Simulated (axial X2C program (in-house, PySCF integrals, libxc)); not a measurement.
## Run report: BhCl⁺, relativistic diatomic calculation

- system: BhCl⁺, single determinant with Ω = 5/2.
- method: PBE0, two-component X2C with atomic mean-field Coulomb and Gaunt terms, Bh dyall-v2z, Cl dyall-v2z (cores contracted) (axial X2C program (in-house, PySCF integrals, libxc))

### Input
```
{"zs": [107, 17], "q": 1, "bas": ["dyall-v2z", "dyall-v2z"], "levels": ["PBE0", "HF", "r2SCAN", "TPSSh"], "cc": false, "r0": 1.68, "npts": 10, "nst": 2, "ntry": 6}
```

The line is the task of a batch: nuclear charges, charge, bases, the levels to run, a first guess of the distance and further settings. This report covers PBE0 with spin-orbit coupling. The log is that of the reference distance 2.226 Å.

Hardware: 1 thread of Arm Neoverse N1, 98 GiB of memory available, shared host.

The run was one of a batch that the task file lists, launched with:
```bash
python <driver script> task.json out
```

### Output
```
two-component X2C + atomic mean field  PBE0
basis functions 194  fitting functions 1074  grid points 5080
iter        total energy     max residual
   1     -42172.365152425     9.18e+00
   2     -42172.432355013     8.67e-03
   3     -42172.432464328     2.01e-02
   4     -42172.432475675     1.96e-03
   5     -42172.432479367     3.46e-03
   6     -42172.432480333     1.08e-03
   7     -42172.432480717     5.72e-04
   8     -42172.432480765     1.94e-04
   9     -42172.432480775     6.93e-05
  10     -42172.432480778     4.38e-06
converged
one-electron -57635.88707110  Coulomb 15767.58567497  exact exchange -167.52249751  xc functional -516.20522466  nuclear repulsion 432.42288709  atomic mean-field constant -52.82624957
```

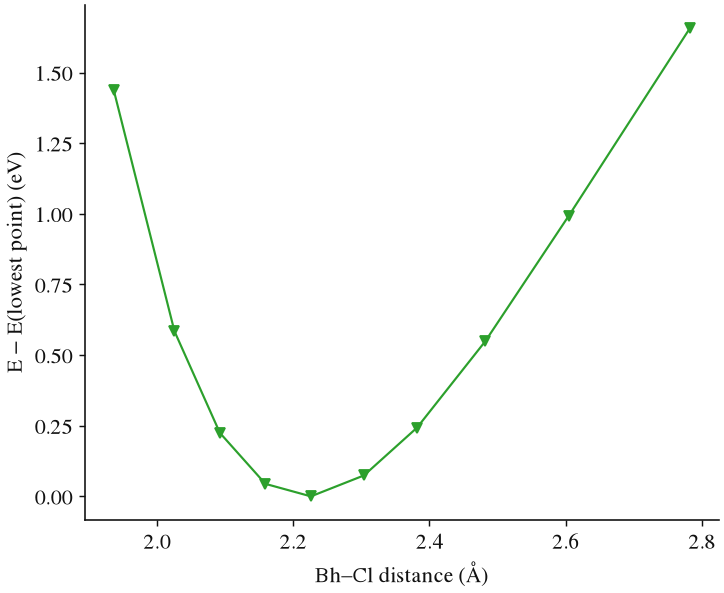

Energy at 10 bond lengths, for one set of occupations held fixed; the line joins the points. A polynomial of degree 6 through 9 points gives rₑ = 2.218 Å, ωₑ = 452.6 cm⁻¹, ωₑxₑ = 1.3 cm⁻¹ and Bₑ = 0.1106 cm⁻¹. The minimum lies 2.96 eV below Bh⁺ + Cl, each computed as one determinant at the same level.

### What the run reported

| quantity | value |
| --- | --- |
| outcome | converged |
| bond length rₑ | 2.218 Å |
| ωₑ | 452.6 cm⁻¹ |
| energy at the minimum | −42172.43250 hartree |
| depth below the fragments | 2.96 eV |
| wall time | 21 s |
| peak memory | 0.4 GiB |

### What is odd here

The input is odd on purpose: far start. The program ran to the end. Its numbers are those of the input as typed; this run alone doesn't show how far the oddity moves them.
